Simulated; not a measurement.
# LaSb: infrared lines

LaSb, cubic, space group F4̄3m (No. 216), a = 7.279 Å. Zone-centre modes computed with PBE by linear response, at the computed lattice constants. Each line is drawn with a width of 4 cm⁻¹, chosen for the plot; the lines are those of transverse modes, and the longitudinal ones of polar modes lie higher.

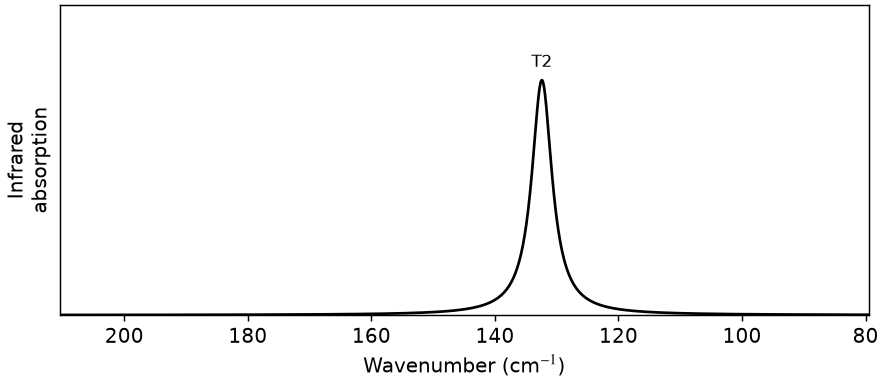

With two atoms in the primitive cell there are 3 optical modes. The two transverse ones lie at 132.4 cm⁻¹; the longitudinal one is lifted by its electric field. The vibrations raise the dielectric constant from 8.34 (electrons alone) to 12.55. By the Lyddane–Sachs–Teller relation the longitudinal partner of the single infrared mode then lies at 162 cm⁻¹.

The structure was drawn up for calculations; no measured crystal of this kind stands behind it.

Cost of the run (DFPT phonons, PBE, LaSb, 2 atoms, k-mesh 6×6×6, cutoff 420 eV): 24 s of wall time on 4 threads of Arm Neoverse V1, shared host.
